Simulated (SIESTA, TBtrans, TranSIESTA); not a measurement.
# Transport through Mo chain with one bond drawn out by 0.3 Å, first of a series, part 2 of 3

How does the conductance change along a series of junctions, the first being Mo chain with one bond drawn out by 0.3 Å? The current runs along the third cell vector; the first and last atoms are layers of the leads.

SIESTA 5.4.2, TranSIESTA 5.4.2 and TBtrans 5.4.2; PBE, numerical atomic orbitals (SZP), PseudoDojo norm-conserving files converted to PSML; Green functions with half-infinite leads (the session's first sound run).

So far. Step 2 (The electrode): SIESTA lists orbital radii in bohr. The longest on the lead's atoms, 7.78 bohr, is 4.12 Å, so two such orbitals overlap up to 8.23 Å; the nearest atoms of layers two apart are 11.25 Å apart. The projectors of the pseudopotentials let the Hamiltonian reach a little farther than the overlap. Step 3 (Self-consistent junction, 0 V, case stretch 0.3 Å): The open region is not held to a fixed charge; it ends 0.0094 electron over neutrality, which is small.

### Step 4. T(E) at 0 V, case stretch 0.3 Å

This step: PBE, numerical atomic orbitals (SZP), PseudoDojo norm-conserving files converted to PSML; open system by non-equilibrium Green functions (TBtrans 5.4.2).

With the Hamiltonian fixed, the transmission follows on an energy grid along the real axis; no further self-consistency is needed.

Contents of TBT.fdf:

```
TS.Voltage 0 eV
%block TBT.k
  1 0 0 0.0
  0 1 0 0.0
  0 0 1 0.0
%endblock TBT.k
%block TBT.Contour.line
  from -2.0125 eV to 2.0125 eV
  delta 0.025 eV
  method mid-rule
%endblock TBT.Contour.line
TBT.T.Bulk true
TBT.DOS.Gf true
TBT.T.Eig 3
TBT.Elecs.Eta 0.0001 eV
TBT.DOS.A true
TBT.Current.Orb true
%include DEV.fdf
```

On the command line:

```
$ OMP_NUM_THREADS=1 mpirun -n 2 tbtrans TBT.fdf > s0.tbt0.out
```

The program printed:

```text
[set-up: chosen lines alone; mixer, timer, moment and ruler lines and repeats of a warning are left out throughout]
                           *  WELCOME TO TBtrans  *
reinit: Reading from file TBT.fdf
reinit: System Label: DEV
tbt: Number of transport k-points = 1
tbt: Electronic temperature (reference)             =  300.0000 K
tbt: No applied bias
tbt:           >> Electrodes <<
tbt: >> Left
tbt:   Chemical shift                               =    0.000000 eV
tbt:   Electronic temperature                       =  300.000000 K
tbt:   Electrode self-energy imaginary Eta          =  0.1000E-03 eV
tbt: >> Right
tbt:   Chemical shift                               =    0.000000 eV
tbt:   Electronic temperature                       =  300.000000 K
tbt:   Electrode self-energy imaginary Eta          =  0.1000E-03 eV
ts:              >> TBtrans contour <<
 Left principal cell is perfect!
 Right principal cell is perfect!
Region (4): [A]-device
  [ 5 -- 8 ]
  [ 1 -- 4 ]
  [ 5 -- 8 ]
  [ 9 -- 12 ]
  [ 5 -- 8 ]
Region (2): [TRI] device region
tbt: [memory] sum of electrode and sparse: 572.812 kB
tbt: Estimated file size of DEV.TBT.nc: 1.684 MB
[...]
Currents (ensure entire Fermi function window):
Left -> Right, V [V] / I [A]:  0.00000     V /  0.00000     A
Left -> Right, V [V] / P [W]:  0.00000     V /  0.00000     W
```

Wall time 2.1 s (2 MPI ranks of Arm Neoverse V2, shared host); peak memory 0.18 GiB.

This step gave:

```
transmission at the Fermi level : 4.926
open channels of the lead       : 5.997
conductance                     : 4.924 G₀
thermopower                     : 0.2258 μV/K
```

One spin. The transmission by energy, zero at the Fermi level:

```tsv
energy (eV)	transmission
-2.0000	2.27
-1.7500	2.37
-1.5000	2.62
-1.2500	3.07
-1.0000	3.23
-0.7500	3.48
-0.5000	4.60
-0.2500	4.90
-0.1000	4.93
0.0000	4.93
0.2500	4.85
0.5000	4.74
0.7500	4.62
1.0000	4.47
1.2500	4.13
1.5000	3.53
1.7500	3.55
2.0000	3.55
```

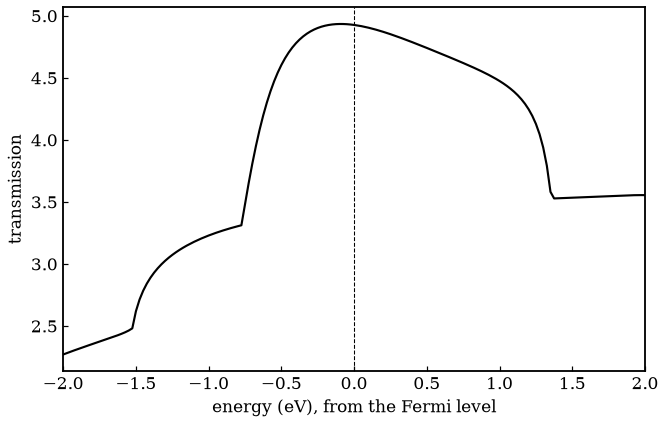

Transmission against energy.

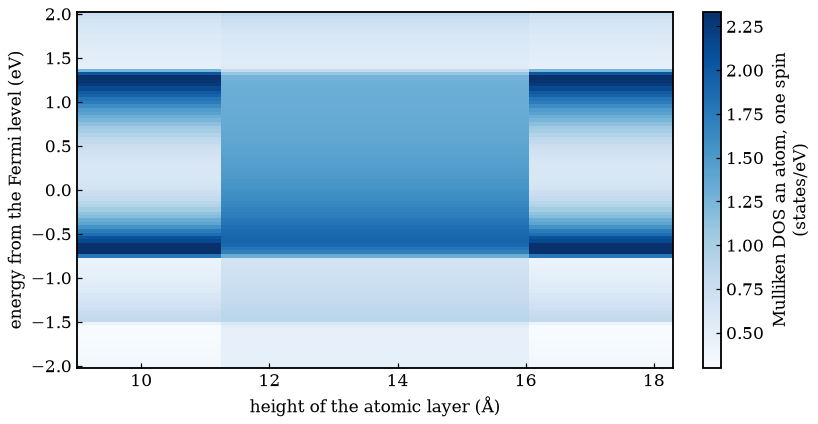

Mulliken DOS an atom, one spin over height of the atomic layer and energy from the Fermi level.

One spin. Open channels of the lead against energy, zero at the Fermi level:

```tsv
energy (eV)	open channels of the lead
-2.000	3.00
-1.800	3.00
-1.600	3.00
-1.400	4.00
-1.200	4.00
-1.000	4.00
-0.800	4.00
-0.600	6.00
-0.400	6.00
-0.200	6.00
0.000	6.00
0.200	6.00
0.400	6.00
0.600	6.00
0.800	6.00
1.000	6.00
1.200	6.00
1.400	4.00
1.600	4.00
1.800	4.00
2.000	4.00
```

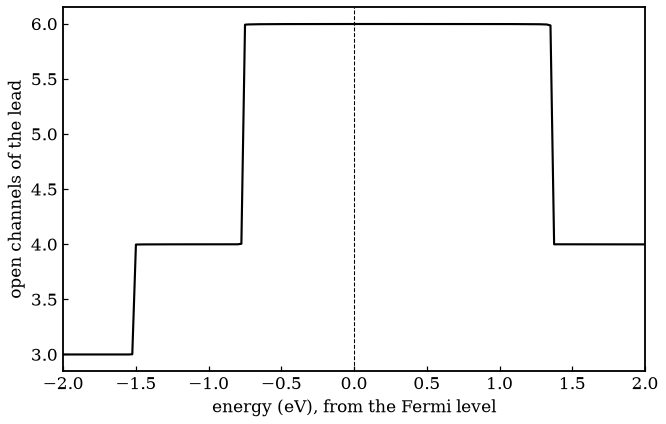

Open channels of the lead, plotted against energy.

One spin; device region. The density of states, device by energy, zero at the Fermi level; read off at these points:

```tsv
energy (eV)	density of states, device (states/eV)
-2.00	1.70
-1.80	1.58
-1.60	1.55
-1.48	3.42
-1.40	3.32
-1.20	2.81
-1.00	2.45
-0.80	2.21
-0.65	8.47
-0.60	8.32
-0.40	6.59
-0.20	5.29
0.00	4.54
0.20	4.19
0.40	4.20
0.60	4.55
0.80	5.20
1.00	6.12
1.20	7.13
1.25	7.24
1.40	2.07
1.60	2.22
1.80	2.49
2.00	3.20
```

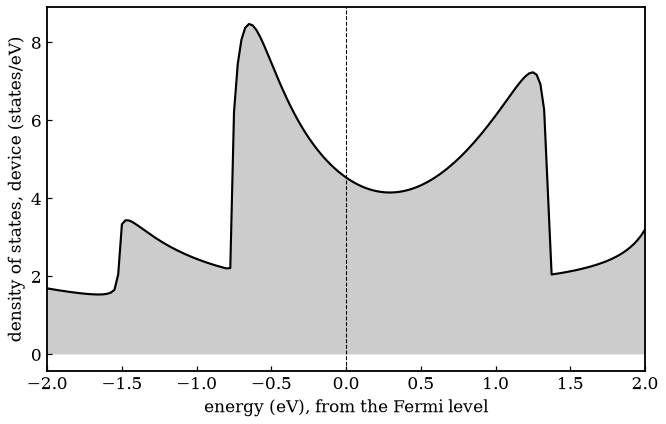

Density of states, device against energy.

The eigenchannel transmission by energy, zero at the Fermi level:

```tsv
energy (eV)	channel 1	channel 2 = channel 3
-2.000	0.946	0.662
-1.800	0.956	0.699
-1.600	0.976	0.730
-1.400	0.998	0.756
-1.200	0.996	0.779
-1.000	0.995	0.797
-0.800	0.994	0.813
-0.600	0.993	0.827
-0.400	0.993	0.838
-0.200	0.992	0.848
0.000	0.992	0.856
0.200	0.992	0.864
0.400	0.992	0.870
0.600	0.992	0.877
0.800	0.992	0.882
1.000	0.992	0.888
1.200	0.991	0.895
1.400	0.991	0.902
1.600	0.990	0.910
1.800	0.989	0.920
2.000	0.988	0.930
```

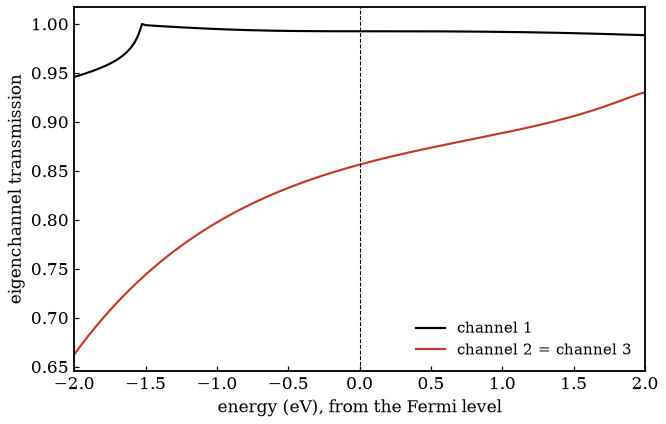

Eigenchannel transmission against energy.

The conductance is 4.92 G0. The largest eigenchannels at the Fermi level pass 0.99, 0.86 and 0.86; of T(E_F) = 4.93, 2.2 runs in channels that were not listed. By hand: With G0 = 2e²/h = 77.48 µS, G = 4.92 × 77.48 µS = 382 µS, a resistance of 2.62 kΩ.

### Step 5. The junction at zero bias, case stretch 0.7 Å

This step: PBE, numerical atomic orbitals (SZP), PseudoDojo norm-conserving files converted to PSML; open system by non-equilibrium Green functions (TranSIESTA 5.4.2).

Changed here: stretch 0.7 Å.

Contents of DEV.fdf:

```
SystemLabel DEV
NumberOfAtoms 12
NumberOfSpecies 1
%block ChemicalSpeciesLabel
  1 42 Mo
%endblock ChemicalSpeciesLabel
LatticeConstant 1.0 Ang
%block LatticeVectors
  9.000000 0.000000 0.000000
  0.000000 9.000000 0.000000
  0.000000 0.000000 27.700000
%endblock LatticeVectors
AtomicCoordinatesFormat Ang
%block AtomicCoordinatesAndAtomicSpecies
  4.500000 4.500000 1.125000 1
  4.500000 4.500000 3.375000 1
  4.500000 4.500000 5.625000 1
  4.500000 4.500000 7.875000 1
  4.500000 4.500000 10.125000 1
  4.500000 4.500000 12.375000 1
  4.500000 4.500000 15.325000 1
  4.500000 4.500000 17.575000 1
  4.500000 4.500000 19.825000 1
  4.500000 4.500000 22.075000 1
  4.500000 4.500000 24.325000 1
  4.500000 4.500000 26.575000 1
%endblock AtomicCoordinatesAndAtomicSpecies
XC.Functional GGA
XC.Authors PBE
PAO.BasisSize SZP
PAO.EnergyShift 0.01 Ry
PAO.SplitNorm 0.15
Mesh.Cutoff 300 Ry
ElectronicTemperature 300 K
Spin non-polarized
MaxSCFIterations 200
SCF.MustConverge true
SCF.DM.Tolerance 0.002
SCF.H.Tolerance 0.03 eV
TS.SCF.DM.Tolerance 0.0001
TS.SCF.H.Tolerance 2.205e-04 Ry
SCF.Mixer.Method Pulay
SCF.Mixer.Weight 0.1
SCF.Mixer.History 10
WriteMullikenPop 1
%block kgrid.MonkhorstPack
  1 0 0 0.0
  0 1 0 0.0
  0 0 6 0.0
%endblock kgrid.MonkhorstPack
%block TS.Elecs
  Left
  Right
%endblock TS.Elecs
%block TS.Elec.Left
  HS ELEC.TSHS
  DM-init bulk
  chemical-potential Left
  semi-inf-direction -A3
  electrode-position 1
  bulk true
  Eta 0.0001 eV
  Out-of-core true
  tbt.Out-of-core false
%endblock TS.Elec.Left
%block TS.Elec.Right
  HS ELEC.TSHS
  DM-init bulk
  chemical-potential Right
  semi-inf-direction +A3
  electrode-position end -1
  bulk true
  Eta 0.0001 eV
  Out-of-core true
  tbt.Out-of-core false
%endblock TS.Elec.Right
%block TS.ChemPots
  Left
  Right
%endblock TS.ChemPots
%block TS.ChemPot.Left
  mu V/2
  contour.eq
    begin
      C-Left
      T-Left
    end
%endblock TS.ChemPot.Left
%block TS.Contour.C-Left
  part circle
  from -80.0 eV + V/2 to -10 kT + V/2
  points 40
  method g-legendre
%endblock TS.Contour.C-Left
%block TS.Contour.T-Left
  part tail
  from prev to inf
  points 10
  method g-fermi
%endblock TS.Contour.T-Left
%block TS.ChemPot.Right
  mu -V/2
  contour.eq
    begin
      C-Right
      T-Right
    end
%endblock TS.ChemPot.Right
%block TS.Contour.C-Right
  part circle
  from -80.0 eV - V/2 to -10 kT - V/2
  points 40
  method g-legendre
%endblock TS.Contour.C-Right
%block TS.Contour.T-Right
  part tail
  from prev to inf
  points 10
  method g-fermi
%endblock TS.Contour.T-Right
TS.Elecs.Neglect.Principal true
TS.Contours.Eq.Pole 2.5 eV
%block TS.Contours.nEq
  neq
%endblock TS.Contours.nEq
%block TS.Contour.nEq.neq
  part line
  from -|V|/2 - 5 kT to |V|/2 + 5 kT
  delta 0.02 eV
  method mid-rule
%endblock TS.Contour.nEq.neq
SaveElectrostaticPotential true
DM.UseSaveDM true
SolutionMethod transiesta
TS.Voltage 0 eV
TS.SCF.dQ.Converge false
TS.Contours.nEq.Eta 0.005 eV
```

On the command line:

```
$ OMP_NUM_THREADS=1 mpirun -n 2 siesta DEV.fdf > s1.scf0.out
```

The program printed:

```text
[...]
initatomlists: Number of atoms, orbitals, and projectors:     12   156   216
siesta: k-grid: Number of k-points = 4
ts: Voltage                                         =    0.0000 Volts
Attempting to read DM, EDM from TSDE file... Failed...
Attempting to read DM from file... Failed...
InitMesh: MESH = 96 x 96 x 300 = 2764800
[...]
iscf     Eharris(eV)        E_KS(eV)     FreeEng(eV)     dDmax    Ef(eV) dHmax(eV)
[...]
ts-scf:   12   -29626.524112   -29626.354031   -29626.354031  0.002123 -3.940117  0.026627
[...]
ts-q:    55.139    55.163     0.856    55.163     0.856  0.139E-01
ts-scf:   15   -29626.326084   -29626.327587   -29626.327587  0.000045 -3.940117  0.000147
[...]
SCF Convergence by DM+H criterion
max |DM_out - DM_in|         :     0.0000445946
max |H_out - H_in|      (eV) :     0.0001470947
     Q(TS) - Q(dev)          :     0.0138761491
SCF cycle converged after 15 iterations
Total charge                  [Q]  :    168.01388
Excess charge                [dQ]  :  1.38761E-02
siesta:         Total =  -22874.083434
siesta:         Fermi =      -3.940117
dhscf: Vacuum level (max, mean) =    0.017281   -0.018093 eV
Job completed
```

It took 45 s on 2 MPI ranks; peak memory 0.74 GiB.

The open region is not held to a fixed charge; it ends 0.014 electron over neutrality, which is small. The largest force on an atom between the electrode layers and over 3 Å from them is 1.8 eV/Å, so this geometry lies well off its minimum at this level.

### Step 6. T(E) at 0 V, case stretch 0.7 Å

This step: PBE, numerical atomic orbitals (SZP), PseudoDojo norm-conserving files converted to PSML; open system by non-equilibrium Green functions (TBtrans 5.4.2).

TBT.fdf is that of step 4.

On the command line:

```
$ OMP_NUM_THREADS=1 mpirun -n 2 tbtrans TBT.fdf > s1.tbt0.out
```

The program printed:

```text
[set-up: chosen lines alone; mixer, timer, moment and ruler lines and repeats of a warning are left out throughout]
                           *  WELCOME TO TBtrans  *
reinit: Reading from file TBT.fdf
reinit: System Label: DEV
tbt: Number of transport k-points = 1
tbt: Electronic temperature (reference)             =  300.0000 K
tbt: No applied bias
tbt:           >> Electrodes <<
tbt: >> Left
tbt:   Chemical shift                               =    0.000000 eV
tbt:   Electronic temperature                       =  300.000000 K
[...]
tbt:   Chemical shift                               =    0.000000 eV
tbt:   Electronic temperature                       =  300.000000 K
tbt:   Electrode self-energy imaginary Eta          =  0.1000E-03 eV
ts:              >> TBtrans contour <<
 Left principal cell is perfect!
 Right principal cell is perfect!
Region (4): [A]-device
  [ 5 -- 8 ]
  [ 1 -- 4 ]
  [ 5 -- 7 ]
  [ 9 -- 12 ]
  [ 6 -- 8 ]
Region (3): [TRI] device region
tbt: [memory] sum of electrode and sparse: 547.516 kB
tbt: Estimated file size of DEV.TBT.nc: 1.528 MB
[...]
Currents (ensure entire Fermi function window):
Left -> Right, V [V] / I [A]:  0.00000     V /  0.00000     A
Left -> Right, V [V] / P [W]:  0.00000     V /  0.00000     W
```

Run time: 2.1 s. Hardware: 2 MPI ranks; peak memory 0.19 GiB.

One spin. Table of transmission by energy, zero at the Fermi level:

```tsv
energy (eV)	transmission
-2.000	1.07
-1.800	1.18
-1.600	1.32
-1.400	1.58
-1.200	1.70
-1.000	1.81
-0.800	1.89
-0.600	2.14
-0.400	2.43
-0.200	2.59
-0.050	2.62
0.000	2.62
0.200	2.58
0.400	2.54
0.600	2.52
0.800	2.50
1.000	2.49
1.200	2.47
1.400	2.39
1.600	2.43
1.800	2.46
2.000	2.46
```

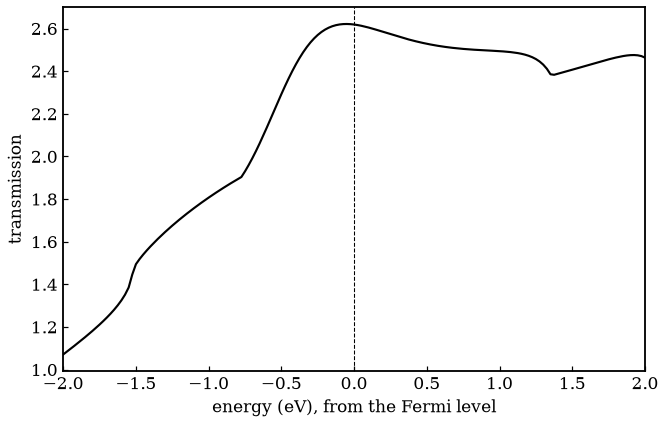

Transmission, plotted against energy.

The conductance is 2.62 G0, 0.53 times that of the case stretch 0.3 Å. The largest eigenchannels at the Fermi level pass 0.99, 0.44 and 0.44; of T(E_F) = 2.62, 0.74 runs in channels that were not listed.

### Step 7. Self-consistent junction, 0 V, case stretch 1.2 Å

This step: PBE, numerical atomic orbitals (SZP), PseudoDojo norm-conserving files converted to PSML; open system by non-equilibrium Green functions (TranSIESTA 5.4.2).

Changed here: stretch 1.2 Å.

DEV.fdf, as its differences from that of step 5:

```diff
@@ -10,3 +10,3 @@
   0.000000 9.000000 0.000000
-  0.000000 0.000000 27.700000
+  0.000000 0.000000 28.200000
 %endblock LatticeVectors
@@ -20,8 +20,8 @@
   4.500000 4.500000 12.375000 1
-  4.500000 4.500000 15.325000 1
-  4.500000 4.500000 17.575000 1
-  4.500000 4.500000 19.825000 1
-  4.500000 4.500000 22.075000 1
-  4.500000 4.500000 24.325000 1
-  4.500000 4.500000 26.575000 1
+  4.500000 4.500000 15.825000 1
+  4.500000 4.500000 18.075000 1
+  4.500000 4.500000 20.325000 1
+  4.500000 4.500000 22.575000 1
+  4.500000 4.500000 24.825000 1
+  4.500000 4.500000 27.075000 1
 %endblock AtomicCoordinatesAndAtomicSpecies
```

On the command line:

```
$ OMP_NUM_THREADS=1 mpirun -n 2 siesta DEV.fdf > s2.scf0.out
```

The program printed:

```text
[...]
initatomlists: Number of atoms, orbitals, and projectors:     12   156   216
siesta: k-grid: Number of k-points = 4
ts: Voltage                                         =    0.0000 Volts
Attempting to read DM, EDM from TSDE file... Failed...
Attempting to read DM from file... Failed...
InitMesh: MESH = 96 x 96 x 300 = 2764800
[...]
iscf     Eharris(eV)        E_KS(eV)     FreeEng(eV)     dDmax    Ef(eV) dHmax(eV)
[...]
ts-scf:   12   -29626.714962   -29626.596378   -29626.596378  0.003734 -3.957926  0.157473
[...]
ts-q:    55.142    55.163     0.851    55.163     0.851  0.713E-02
ts-scf:   15   -29626.514644   -29626.515024   -29626.515024  0.000033 -3.957926  0.000492
[...]
SCF Convergence by DM+H criterion
max |DM_out - DM_in|         :     0.0000334243
max |H_out - H_in|      (eV) :     0.0004917533
     Q(TS) - Q(dev)          :     0.0071339805
SCF cycle converged after 15 iterations
Total charge                  [Q]  :    168.00713
Excess charge                [dQ]  :  7.13398E-03
siesta:         Total =  -22874.270872
siesta:         Fermi =      -3.957926
dhscf: Vacuum level (max, mean) =   -0.005461   -0.044013 eV
Job completed
```

Wall time 47 s (2 MPI ranks); peak memory 0.75 GiB.

The open region is not held to a fixed charge; it ends 0.0071 electron over neutrality, which is small. The largest force on an atom between the electrode layers and over 3 Å from them is 2.5 eV/Å, so this geometry lies well off its minimum at this level.

### Step 8. T(E) at 0 V, case stretch 1.2 Å

This step: PBE, numerical atomic orbitals (SZP), PseudoDojo norm-conserving files converted to PSML; open system by non-equilibrium Green functions (TBtrans 5.4.2).

TBT.fdf is that of step 6.

On the command line:

```
$ OMP_NUM_THREADS=1 mpirun -n 2 tbtrans TBT.fdf > s2.tbt0.out
```

The program printed:

```text
[set-up: chosen lines alone; mixer, timer, moment and ruler lines and repeats of a warning are left out throughout]
                           *  WELCOME TO TBtrans  *
reinit: Reading from file TBT.fdf
reinit: System Label: DEV
tbt: Number of transport k-points = 1
tbt: Electronic temperature (reference)             =  300.0000 K
tbt: No applied bias
tbt:           >> Electrodes <<
tbt: >> Left
tbt:   Chemical shift                               =    0.000000 eV
tbt:   Electronic temperature                       =  300.000000 K
[...]
tbt:   Chemical shift                               =    0.000000 eV
tbt:   Electronic temperature                       =  300.000000 K
tbt:   Electrode self-energy imaginary Eta          =  0.1000E-03 eV
ts:              >> TBtrans contour <<
 Left principal cell is perfect!
 Right principal cell is perfect!
Region (4): [A]-device
  [ 5 -- 8 ]
  [ 1 -- 4 ]
  [ 5 -- 7 ]
  [ 9 -- 12 ]
  [ 6 -- 8 ]
Region (3): [TRI] device region
tbt: [memory] sum of electrode and sparse: 545.992 kB
tbt: Estimated file size of DEV.TBT.nc: 1.510 MB
[...]
Currents (ensure entire Fermi function window):
Left -> Right, V [V] / I [A]:  0.00000     V /  0.00000     A
Left -> Right, V [V] / P [W]:  0.00000     V /  0.00000     W
```

Run time: 2.1 s. Hardware: 2 MPI ranks; peak memory 0.19 GiB.

One spin. The transmission by energy, zero at the Fermi level:

```tsv
energy (eV)	transmission
-2.0000	0.372
-1.7500	0.458
-1.5000	0.761
-1.2500	0.986
-1.0000	1.10
-0.7500	1.17
-0.5000	1.26
-0.2500	1.33
0.0000	1.36
0.2500	1.37
0.5000	1.38
0.7500	1.40
1.0000	1.42
1.2500	1.44
1.5000	1.46
1.7500	1.49
2.0000	1.47
```

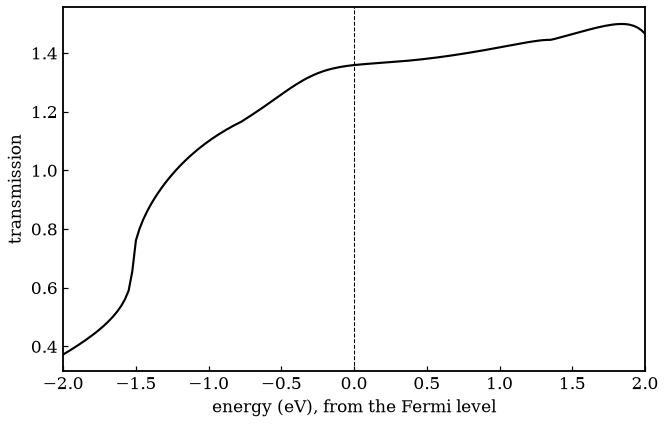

Transmission, plotted against energy.

The conductance is 1.36 G0, 0.28 times that of the case stretch 0.3 Å. The largest eigenchannels at the Fermi level pass 1.00, 0.12 and 0.12; of T(E_F) = 1.36, 0.12 runs in channels that were not listed.

### Step 9. Self-consistent junction, 0 V, case stretch 1.8 Å

This step: PBE, numerical atomic orbitals (SZP), PseudoDojo norm-conserving files converted to PSML; open system by non-equilibrium Green functions (TranSIESTA 5.4.2).

Changed here: stretch 1.8 Å.

DEV.fdf, as its differences from that of step 7:

```diff
@@ -10,3 +10,3 @@
   0.000000 9.000000 0.000000
-  0.000000 0.000000 28.200000
+  0.000000 0.000000 28.800000
 %endblock LatticeVectors
@@ -20,8 +20,8 @@
   4.500000 4.500000 12.375000 1
-  4.500000 4.500000 15.825000 1
-  4.500000 4.500000 18.075000 1
-  4.500000 4.500000 20.325000 1
-  4.500000 4.500000 22.575000 1
-  4.500000 4.500000 24.825000 1
-  4.500000 4.500000 27.075000 1
+  4.500000 4.500000 16.425000 1
+  4.500000 4.500000 18.675000 1
+  4.500000 4.500000 20.925000 1
+  4.500000 4.500000 23.175000 1
+  4.500000 4.500000 25.425000 1
+  4.500000 4.500000 27.675000 1
 %endblock AtomicCoordinatesAndAtomicSpecies
```

On the command line:

```
$ OMP_NUM_THREADS=1 mpirun -n 2 siesta DEV.fdf > s3.scf0.out
```

The program printed:

```text
[...]
initatomlists: Number of atoms, orbitals, and projectors:     12   156   216
siesta: k-grid: Number of k-points = 4
ts: Voltage                                         =    0.0000 Volts
Attempting to read DM, EDM from TSDE file... Failed...
Attempting to read DM from file... Failed...
InitMesh: MESH = 96 x 96 x 320 = 2949120
[...]
iscf     Eharris(eV)        E_KS(eV)     FreeEng(eV)     dDmax    Ef(eV) dHmax(eV)
[...]
ts-scf:   11   -29626.733724   -29626.729488   -29626.729488  0.001120 -3.953686  0.039337
[...]
ts-q:    55.143    55.163     0.849    55.163     0.849  0.421E-02
ts-scf:   14   -29626.717768   -29626.719291   -29626.719291  0.000039 -3.953686  0.000593
[...]
SCF Convergence by DM+H criterion
max |DM_out - DM_in|         :     0.0000391323
max |H_out - H_in|      (eV) :     0.0005929335
     Q(TS) - Q(dev)          :     0.0042144291
SCF cycle converged after 14 iterations
Total charge                  [Q]  :    168.00421
Excess charge                [dQ]  :  4.21443E-03
siesta:         Total =  -22874.475138
siesta:         Fermi =      -3.953686
dhscf: Vacuum level (max, mean) =   -0.012186   -0.069644 eV
Job completed
```

Elapsed: 53 s, on 2 MPI ranks; peak memory 0.77 GiB.

The open region is not held to a fixed charge; it ends 0.0042 electron over neutrality, which is small. The largest force on an atom between the electrode layers and over 3 Å from them is 3.0 eV/Å, so this geometry lies far from its minimum at this level.

(Part 2 of 3 ends here.)

[Logs are printed without paths, hosts, clocks, repeated set-up lines and the standing remarks that a program may print on its own settings, such as how far it seeks lower states.]

[Hosts, paths, dates, database ids (printed as entryN), source tags and the programs' standing remarks are cut or masked in the printed files.]

[The hand estimate by Mott's formula is printed only where it lies within 25 % of the full integral.]
